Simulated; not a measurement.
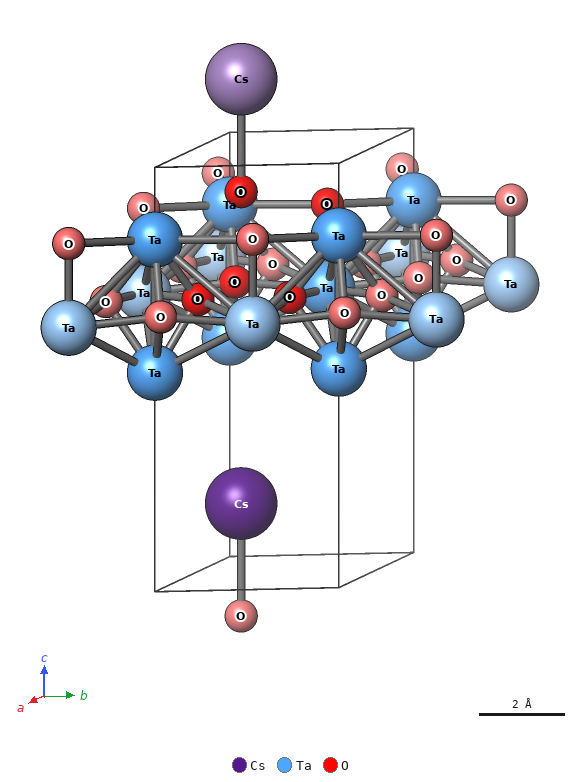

*The structure as given in the input (ball-and-stick view of the cell of the calculation, seen slightly off an axis; neighbours outside the cell are drawn fainter). An atom can appear more than once, as a periodic image.*

# Single-point calculation, with input and output: CsTa3O5 (part 1 of 2)

The run: single-point calculation of CsTa3O5 (P3m1, 9 atoms in the cell). Method and program: DFT PBE, scalar-relativistic, plane waves, PAW, spin-polarised.

The structure was made by a generator, so it may or may not be a known phase. Figures and captions count atoms from 1; the log counts them from 0 in places.

The input
```yaml
crystal:
  lattice:
    - [4.3535341649, 0.0, 0.0]
    - [-2.1767670824, 3.770271183, 0.0]
    - [0.0, 0.0, 10.2109002135]
  atoms:
    - { symbol: Cs, position: [0.6666666667, 0.3333333333, 0.1771044453] }
    - { symbol: Ta, position: [0.3333333333, 0.6666666667, 0.6531545137], spin: 1.0 }
    - { symbol: Ta, position: [0.0, 0.0, 0.8296895216], spin: 1.0 }
    - { symbol: Ta, position: [0.0, 0.0, 0.5162655381], spin: 1.0 }
    - { symbol: O, position: [0.6666666667, 0.3333333333, 0.9120845228] }
    - { symbol: O, position: [0.8336738224, 0.1663261776, 0.6734301713] }
    - { symbol: O, position: [0.8336738224, 0.6673476448, 0.6734301713] }
    - { symbol: O, position: [0.3326523552, 0.1663261776, 0.6734301713] }
    - { symbol: O, position: [0.3333333333, 0.6666666667, 0.8514519347] }
basis:
  ecutwfc: 420
kpoints:
  mp_grid: { grid: [6, 6, 2] }
hamiltonian:
  xc: pbe
scf:
  occupations: { method: gaussian, width: 0.1 }
  lower_state_search: "off"
output:
  forces: true
  stress: true
  eigenvalues: true
  populations: true
magnetization:
  spin_polarized: true
```

Machine: 1 thread of Intel Xeon (Sapphire Rapids), 16 GiB of memory available, shared host.

Command:
```bash
dft run input.yaml --threads 1 --pin off --max-ram 2560MiB --backend cpu --events-out ev --progress --plain --runs-dir out
```

Output
```
Engine: dft, x86_64-unknown-linux-gnu
Pseudopotentials: kind: paw
Pseudopotential: Cs, paw, valence charge 9, recommended cutoff 420 eV (normal), Cs.paw
Pseudopotential: Ta, paw, valence charge 13, recommended cutoff 420 eV (normal), Ta.paw
Pseudopotential: O, paw, valence charge 6, recommended cutoff 420 eV (normal), O.paw
Functional definition: PBE
  parameter kappa = 0.804
  parameter beta = 0.06672455060314922
  exchange = pbe_x(kappa = kappa, mu = beta*pi^2/3)
  correlation = pbe_c(beta = beta)
Crystal: 9 atoms, lattice volume = 167.602 Å³
Basis set: ecut = 420 eV, 3305 PW (Γ), exchange–correlation on 60×60×144 points (8 copies of the dense FFT grid, shifted against one another)
Bands: 50, of which v1, the nominal top of the filled ones, is band 39 counted from 1 (38 counted from 0)
Symmetry: 6 space group operations
Space group: P3m1 (ITA 156), of the structure as read, at distance tolerance 5.5e-5 Å
Magnetic group: BNS 156.49 (UNI 1279), of the structure as read, at distance tolerance 5.5e-5 Å
k-points: 14 of 72 (time reversal used)
Non-local potential: Cs, projectors of the file, l = 0: 3, l = 1: 2, l = 2: 2, l = 3: 2
Non-local potential: Ta, projectors of the file, l = 0: 3, l = 1: 2, l = 2: 2, l = 3: 1
Non-local potential: O, projectors of the file, l = 0: 2, l = 1: 2, l = 2: 1
PAW form: soft (Blöchl's): semilocal exchange-correlation on the pseudo side does not see the compensation charge
PAW one-centre angular grid: Cs, 194 points (default); XC on 64 Gauss nodes
PAW one-centre angular grid: Ta, 590 points (default); XC on 64 Gauss nodes
PAW one-centre angular grid: O, 110 points (default); XC on 64 Gauss nodes
Initial density: superposition of atomic densities (chi_scale 0.1, normalization cell, long waves of neutral atoms (reshape's long-wave potential 2.52 eV rms, cloud 3.10 Å wide))
Starting moments: Σ|m| = 3 μB on 3 of 9 sites
Initial wavefunctions: pseudopotential atomic-orbital guess
Functional: x = pbe(κ = 0.804, μ = 0.2195149727645171), c = pbe(β = 0.06672455060314922)
SCF iter   1: F=—  HF=-38312.638186 eV  |F-HF|=—  |Δ(HF+E_count)|=         —  Δρ=9.31e-2 (↑8.41e-2 ↓9.31e-2)  dr2=2.57e2  dr2_m=8.75e-1  M=0.531 μB ∫|m|=0.755 μB  β_m=0.30  ethr=3.10e-3  ⟨swp⟩=9.6  Hψ=6749  notcnv=0
preconditioner: auto → Kerker (q_TF=auto, 2.402 Å⁻¹)  [metal: Δε(μ)=0.008 eV  Ē_g=8.970 eV  σ=0.100 eV  W_gap=0.04  n_scr=36 (ndim 8)  ℏωp=20.7 eV  f_vac=0.025  D(μ)=8.57/eV (n_scr^D=80)]
spin=Collinear: Kerker preconditioning applied to the charge; magnetization (m = ρ↑ − ρ↓) channel mixes plain (no charge-response kernel on spin).
SCF iter   2: F=—  HF=-38304.250330 eV  |F-HF|=—  |Δ(HF+E_count)|=    8.39e0  Δρ=4.09e-2 (↑4.09e-2 ↓3.61e-2)  dr2=2.73e1  dr2_m=4.39e-1  M=0.627 μB ∫|m|=0.716 μB  β_m=0.30  ethr=3.10e-3  ⟨swp⟩=4.0  Hψ=3217  notcnv=0  defer=101
SCF iter   3: F=—  HF=-38302.391625 eV  |F-HF|=—  |Δ(HF+E_count)|=    1.86e0  Δρ=2.22e-2 (↑2.22e-2 ↓1.91e-2)  dr2=1.66e1  dr2_m=2.27e-1  M=0.588 μB ∫|m|=0.708 μB  β_m=0.30  ethr=3.10e-3  ⟨swp⟩=3.0  Hψ=2451  notcnv=0  defer=140
SCF iter   4: F=—  HF=-38301.245742 eV  |F-HF|=—  |Δ(HF+E_count)|=    1.15e0  Δρ=1.86e-2 (↑1.79e-2 ↓1.86e-2)  dr2=7.52e0  dr2_m=1.21e-1  M=0.537 μB ∫|m|=0.717 μB  β_m=0.30  ethr=3.10e-3  ⟨swp⟩=3.9  Hψ=2633  notcnv=0  defer=113
SCF iter   5: F=—  HF=-38300.571409 eV  |F-HF|=—  |Δ(HF+E_count)|=   6.74e-1  Δρ=1.08e-2 (↑1.07e-2 ↓1.08e-2)  dr2=1.14e0  dr2_m=5.37e-2  M=0.601 μB ∫|m|=0.714 μB  β_m=0.30  ethr=3.10e-3  ⟨swp⟩=4.8  Hψ=3040  notcnv=0  defer=105
SCF iter   6: F=—  HF=-38300.435355 eV  |F-HF|=—  |Δ(HF+E_count)|=   1.36e-1  Δρ=9.10e-3 (↑8.57e-3 ↓9.10e-3)  dr2=6.84e-1  dr2_m=2.51e-2  M=0.717 μB ∫|m|=0.808 μB  β_m=0.30  ethr=1.46e-3  ⟨swp⟩=4.3  Hψ=2485  notcnv=0  defer=115
SCF iter   7: F=—  HF=-38300.390244 eV  |F-HF|=—  |Δ(HF+E_count)|=   4.51e-2  Δρ=5.88e-3 (↑5.88e-3 ↓4.21e-3)  dr2=2.43e-1  dr2_m=1.42e-2  M=0.723 μB ∫|m|=0.800 μB  β_m=0.30  ethr=8.76e-4  ⟨swp⟩=4.5  Hψ=2307  notcnv=0  defer=101
SCF iter   8: F=—  HF=-38300.373726 eV  |F-HF|=—  |Δ(HF+E_count)|=   1.65e-2  Δρ=3.52e-3 (↑3.52e-3 ↓2.77e-3)  dr2=4.94e-2  dr2_m=7.69e-3  M=0.754 μB ∫|m|=0.829 μB  β_m=0.30  ethr=3.11e-4  ⟨swp⟩=1.8  Hψ=1437  notcnv=0  defer=101
SCF iter   9: F=—  HF=-38300.381561 eV  |F-HF|=—  |Δ(HF+E_count)|=   7.84e-3  Δρ=2.09e-3 (↑2.01e-3 ↓2.09e-3)  dr2=1.21e-2  dr2_m=4.60e-3  M=0.784 μB ∫|m|=0.856 μB  β_m=1.00  ethr=6.33e-5  ⟨swp⟩=2.4  Hψ=1876  notcnv=0  defer=98
SCF iter  10: F=—  HF=-38300.399048 eV  |F-HF|=—  |Δ(HF+E_count)|=   1.75e-2  Δρ=1.84e-3 (↑1.84e-3 ↓9.22e-4)  dr2=2.20e-2  dr2_m=1.83e-3  M=0.887 μB ∫|m|=0.958 μB  β_m=0.30  ethr=1.55e-5  ⟨swp⟩=2.3  Hψ=2335  notcnv=0  defer=98
SCF iter  11: F=—  HF=-38300.401631 eV  |F-HF|=—  |Δ(HF+E_count)|=   2.58e-3  Δρ=1.47e-3 (↑1.47e-3 ↓7.28e-4)  dr2=7.36e-3  dr2_m=1.45e-3  M=0.919 μB ∫|m|=0.990 μB  β_m=0.30  ethr=1.55e-5  ⟨swp⟩=1.6  Hψ=1364  notcnv=0  defer=98
SCF iter  12: F=—  HF=-38300.404154 eV  |F-HF|=—  |Δ(HF+E_count)|=   2.52e-3  Δρ=8.47e-4 (↑8.47e-4 ↓7.63e-4)  dr2=1.58e-3  dr2_m=8.56e-4  M=0.940 μB ∫|m|=1.010 μB  β_m=0.30  ethr=9.44e-6  ⟨swp⟩=2.0  Hψ=1453  notcnv=0  defer=98
SCF iter  13: F=—  HF=-38300.406080 eV  |F-HF|=—  |Δ(HF+E_count)|=   1.93e-3  Δρ=7.59e-4 (↑7.59e-4 ↓6.62e-4)  dr2=9.29e-4  dr2_m=7.16e-4  M=0.958 μB ∫|m|=1.030 μB  β_m=0.30  ethr=2.03e-6  ⟨swp⟩=2.1  Hψ=1609  notcnv=0  defer=98
Mixer restart at iter 13: flushing history
spin-set hold released at iteration 13 (site moments contracting): the magnetisation degrees of freedom join the quasi-Newton model from the next iteration; the mixer history was flushed
SCF iter  14: F=—  HF=-38300.407757 eV  |F-HF|=—  |Δ(HF+E_count)|=   1.68e-3  Δρ=7.85e-4 (↑7.85e-4 ↓5.37e-4)  dr2=1.06e-3  dr2_m=6.27e-4  M=0.974 μB ∫|m|=1.049 μB  β_m=0.65  ethr=1.19e-6  ⟨swp⟩=2.1  Hψ=1642  notcnv=0  defer=98
SCF iter  15: F=—  HF=-38300.410197 eV  |F-HF|=—  |Δ(HF+E_count)|=   2.44e-3  Δρ=7.48e-4 (↑7.48e-4 ↓3.35e-4)  dr2=1.92e-3  dr2_m=3.96e-4  M=1.000 μB ∫|m|=1.080 μB  β_m=0.47  ethr=1.19e-6  ⟨swp⟩=2.1  Hψ=1928  notcnv=0  defer=98
SCF iter  16: F=—  HF=-38300.411210 eV  |F-HF|=—  |Δ(HF+E_count)|=   1.01e-3  Δρ=4.17e-4 (↑4.17e-4 ↓2.76e-4)  dr2=7.61e-4  dr2_m=1.19e-4  M=1.012 μB ∫|m|=1.098 μB  β_m=0.63  ethr=1.19e-6  ⟨swp⟩=2.4  Hψ=2121  notcnv=0  defer=98
SCF iter  17: F=—  HF=-38300.411621 eV  |F-HF|=—  |Δ(HF+E_count)|=   4.11e-4  Δρ=2.32e-4 (↑2.01e-4 ↓2.32e-4)  dr2=2.86e-4  dr2_m=1.40e-5  M=1.031 μB ∫|m|=1.125 μB  β_m=0.62  ethr=9.76e-7  ⟨swp⟩=2.6  Hψ=2275  notcnv=0  defer=98
SCF iter  18: F=—  HF=-38300.411580 eV  |F-HF|=—  |Δ(HF+E_count)|=   4.08e-5  Δρ=1.48e-4 (↑1.48e-4 ↓9.71e-5)  dr2=7.04e-5  dr2_m=1.66e-5  M=1.031 μB ∫|m|=1.127 μB  β_m=0.81  ethr=3.67e-7  ⟨swp⟩=2.0  Hψ=1921  notcnv=0  defer=98
SCF iter  19: F=—  HF=-38300.411464 eV  |F-HF|=—  |Δ(HF+E_count)|=   1.16e-4  Δρ=5.18e-5 (↑5.18e-5 ↓4.24e-5)  dr2=1.99e-5  dr2_m=9.90e-7  M=1.027 μB ∫|m|=1.122 μB  β_m=0.84  ethr=9.02e-8  ⟨swp⟩=2.3  Hψ=2340  notcnv=0  defer=98
SCF iter  20: F=—  HF=-38300.411468 eV  |F-HF|=—  |Δ(HF+E_count)|=   4.46e-6  Δρ=2.65e-5 (↑2.52e-5 ↓2.65e-5)  dr2=8.18e-6  dr2_m=2.16e-7  M=1.026 μB ∫|m|=1.122 μB  β_m=0.89  ethr=2.55e-8  ⟨swp⟩=2.0  Hψ=2031  notcnv=0  defer=98
SCF iter  21: F=—  HF=-38300.411470 eV  |F-HF|=—  |Δ(HF+E_count)|=   1.46e-6  Δρ=2.06e-5 (↑2.06e-5 ↓1.70e-5)  dr2=2.75e-6  dr2_m=1.25e-7  M=1.026 μB ∫|m|=1.124 μB  β_m=0.84  ethr=1.05e-8  ⟨swp⟩=2.0  Hψ=1953  notcnv=0  defer=98
SCF iter  22: F=—  HF=-38300.411470 eV  |F-HF|=—  |Δ(HF+E_count)|=   8.73e-8  Δρ=1.39e-5 (↑1.39e-5 ↓1.09e-5)  dr2=5.38e-7  dr2_m=1.53e-7  M=1.027 μB ∫|m|=1.124 μB  β_m=0.88  ethr=3.52e-9  ⟨swp⟩=2.0  Hψ=1955  notcnv=0  defer=98
SCF iter  23: F=—  HF=-38300.411470 eV  |F-HF|=—  |Δ(HF+E_count)|=   7.29e-7  Δρ=4.81e-6 (↑4.81e-6 ↓3.98e-6)  dr2=2.24e-7  dr2_m=5.36e-9  M=1.026 μB ∫|m|=1.123 μB  β_m=0.93  ethr=6.90e-10  ⟨swp⟩=2.4  Hψ=2308  notcnv=0  defer=98
SCF iter  24: F=—  HF=-38300.411470 eV  |F-HF|=—  |Δ(HF+E_count)|=   7.17e-8  Δρ=3.60e-6 (↑3.60e-6 ↓3.59e-6)  dr2=1.45e-7  dr2_m=4.18e-9  M=1.026 μB ∫|m|=1.123 μB  β_m=0.88  ethr=1.28e-10  ⟨swp⟩=16.8  Hψ=7594  notcnv=0
iter 25 did not close the SCF: its close was put off for a magnetic moment that had not settled (scf_convergence_deferred on its scf_iter line)
SCF iter  25: F=-38300.411470 eV  HF=-38300.411470 eV  |F-HF|=4.13e-8  |Δ(HF+E_count)|=   1.52e-8  Δρ=1.49e-6 (↑1.49e-6 ↓1.41e-6)  dr2=5.80e-8  dr2_m=1.16e-9  M=1.026 μB ∫|m|=1.123 μB  β_m=0.94  ethr=1.28e-10  ⟨swp⟩=4.3  Hψ=4285  notcnv=0
iter 26 did not close the SCF: its close was put off for a magnetic moment that had not settled (scf_convergence_deferred on its scf_iter line)
SCF iter  26: F=-38300.411470 eV  HF=-38300.411470 eV  |F-HF|=8.50e-9  |Δ(HF+E_count)|=   2.30e-9  Δρ=1.05e-6 (↑1.05e-6 ↓7.81e-7)  dr2=1.18e-8  dr2_m=2.76e-10  M=1.026 μB ∫|m|=1.123 μB  β_m=0.82  ethr=7.44e-11  ⟨swp⟩=2.2  Hψ=4313  notcnv=0
SCF iter  27: F=-38300.411470 eV  HF=-38300.411470 eV  |F-HF|=9.60e-10  |Δ(HF+E_count)|=   1.67e-9  Δρ=4.32e-7 (↑4.32e-7 ↓2.81e-7)  dr2=1.87e-9  dr2_m=1.18e-10  M=1.026 μB ∫|m|=1.123 μB  ethr=1.52e-11  ⟨swp⟩=1.8  Hψ=3521  notcnv=0
SCF 1 converged in 27 iterations: F = -38300.411470 eV  dr2 = 1.87e-9
  greatest PAW one-centre occupation: 0.999 electrons in one spin orbital (limit 2), on the Ta atom at site 3 (counted from 0), in its partial waves of l = 0
```

Timing: the PBE single point behind this (9 atoms in its input) needed 37 s (wall time) on one thread of Intel Xeon Platinum 8488C (Sapphire Rapids). The machine was shared, so the time is rough. The program was a development build.
